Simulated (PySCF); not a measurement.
**NMR shielding calculation of C₂H₉F₂NO₂Si₂**

- system: C₂H₉F₂NO₂Si₂, SMILES CO[SiH2]N[Si](F)(F)OC
- method: GIAO wB97X-D/6-31G* NMR shielding, non-relativistic, gas phase (PySCF 2.14.0)

The geometry comes from this level: GFN2-xTB. Figures and captions count atoms from 1; the log counts them from 0 in places.

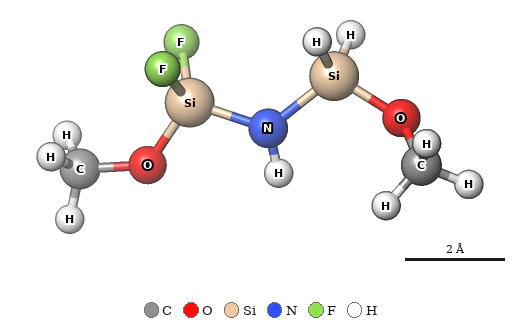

Fig. 1: The input geometry (ball-and-stick view, seen at a tilt).

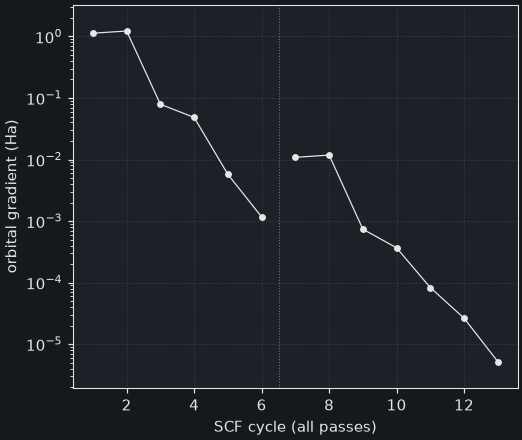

Fig. 2: Convergence of the self-consistent field: orbital gradient against the SCF cycle. The dotted line marks the change from a coarse to the final integration grid. The first 6 cycles use a coarse grid, the final grid takes over at cycle 7, and the field converges after 13 cycles in all.

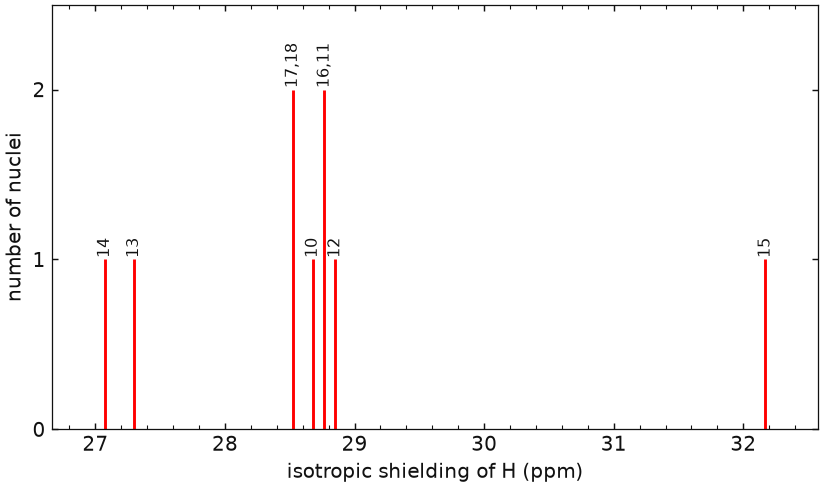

Fig. 3: Isotropic shieldings of the hydrogen nuclei in this fixed geometry, labelled by atom number; shielding grows to the right, so chemical shift grows to the left. The least shielded is H14 (27.1 ppm), the most shielded H15 (32.2 ppm).

These pictures come from the run below.

## Input file
```
{"job": {"xc": "wB97X-D", "basis": "6-31G*", "kind": "nmr", "pop": false}, "charge": 0, "multiplicity": 1}
C     -3.573445    -0.686920    -0.222890
O     -2.950609     0.436753     0.327333
Si    -1.553669     1.152586    -0.060238
N     -0.225210     0.078054     0.270141
Si     1.402762     0.480527     0.018413
F      1.708289     0.748775    -1.528350
F      1.820355     1.905186     0.622020
O      2.274911    -0.714455     0.627272
C      3.675172    -0.847759     0.673351
H     -4.473563    -0.888979     0.359389
H     -3.852798    -0.498484    -1.261716
H     -2.917927    -1.559847    -0.189527
H     -1.621801     2.281505     0.853621
H     -1.426911     1.482344    -1.477041
H     -0.400459    -0.690513     0.895276
H      3.896206    -1.777996     1.195836
H      4.121798    -0.009185     1.208886
H      4.088139    -0.885276    -0.335416
```

The first line tells a small driver script what to run in PySCF; the rest is the geometry in Å.

Launched with:
```bash
OMP_NUM_THREADS=1 python <driver script> task.json out
```

## Output
```
coarse grid: 16408 points
cycle   1  E = -1065.3704834004  dE =  1.233e+00  |g| = 1.130e+00  |ddm| = 3.815e+00
cycle   2  E = -1065.3525091755  dE =  1.797e-02  |g| = 1.226e+00  |ddm| = 1.542e+00
cycle   3  E = -1065.6045667876  dE = -2.521e-01  |g| = 7.910e-02  |ddm| = 7.878e-01
cycle   4  E = -1065.6054966843  dE = -9.299e-04  |g| = 4.830e-02  |ddm| = 8.750e-02
cycle   5  E = -1065.6059528783  dE = -4.562e-04  |g| = 5.734e-03  |ddm| = 3.746e-02
cycle   6  E = -1065.6059611489  dE = -8.271e-06  |g| = 1.168e-03  |ddm| = 7.542e-03
final grid: 151232 points
cycle   7  E = -1065.5398883904  dE = -9.141e-05  |g| = 1.085e-02  |ddm| = 3.144e-02
cycle   8  E = -1065.5398874329  dE =  9.576e-07  |g| = 1.181e-02  |ddm| = 1.443e-02
cycle   9  E = -1065.5399123502  dE = -2.492e-05  |g| = 7.385e-04  |ddm| = 7.062e-03
cycle  10  E = -1065.5399124721  dE = -1.219e-07  |g| = 3.666e-04  |ddm| = 9.469e-04
cycle  11  E = -1065.5399125055  dE = -3.335e-08  |g| = 8.280e-05  |ddm| = 4.221e-04
cycle  12  E = -1065.5399125069  dE = -1.461e-09  |g| = 2.632e-05  |ddm| = 8.329e-05
cycle  13  E = -1065.5399125071  dE = -2.233e-10  |g| = 5.194e-06  |ddm| = 4.215e-05
converged SCF energy = -1065.5399125071

GIAO shielding tensors (ppm)
atom      isotropic    diamagn.    paramagn.     s11        s22        s33       span
  0 C      146.730     243.546     -96.816    121.553    126.259    192.379     70.826
  1 O      328.472     387.997     -59.525    282.886    332.232    370.298     87.411
  2 Si     426.316     881.997    -455.682    401.477    416.358    461.112     59.635
  3 N      241.826     328.351     -86.524    205.860    238.000    281.618     75.758
  4 Si     474.599     882.078    -407.480    447.754    469.140    506.901     59.147
  5 F      343.112     471.078    -127.966    293.035    329.316    406.984    113.949
  6 F      339.121     469.986    -130.865    286.512    325.268    405.582    119.070
  7 O      320.110     398.663     -78.552    273.056    322.304    364.972     91.916
  8 C      147.098     238.998     -91.900    121.785    124.975    194.534     72.749
  9 H       28.676      28.001       0.674     24.499     26.723     34.806     10.307
 10 H       28.776      28.304       0.472     24.929     26.491     34.909      9.980
 11 H       28.849      30.491      -1.641     23.908     28.177     34.462     10.554
 12 H       27.296      30.986      -3.690     22.467     26.794     32.628     10.162
 13 H       27.072      31.704      -4.632     22.667     26.736     31.811      9.144
 14 H       32.170      34.251      -2.081     23.770     31.105     41.636     17.866
 15 H       28.758      27.181       1.577     24.266     26.650     35.359     11.093
 16 H       28.521      26.318       2.203     23.760     26.646     35.158     11.397
 17 H       28.523      26.682       1.841     23.758     26.599     35.211     11.453
```

## Key numbers

| quantity | value |
| --- | --- |
| outcome | converged |
| total energy | −1065.539913 hartree |
| HOMO | −9.66 eV |
| LUMO | 2.81 eV |
| dipole moment | 2.72 D |
| isotropic shielding, C | 146.7 to 147.1 ppm |
| isotropic shielding, O | 320.1 to 328.5 ppm |
| isotropic shielding, Si | 426.3 to 474.6 ppm |
| isotropic shielding, N | 241.8 ppm |
| isotropic shielding, F | 339.1 to 343.1 ppm |
| hardware | 1 CPU thread, shared host |
| wall time | 26 s |
| peak memory | 0.88 GiB |

Hardware: one thread of Arm Neoverse V2. The machine was shared with other jobs.
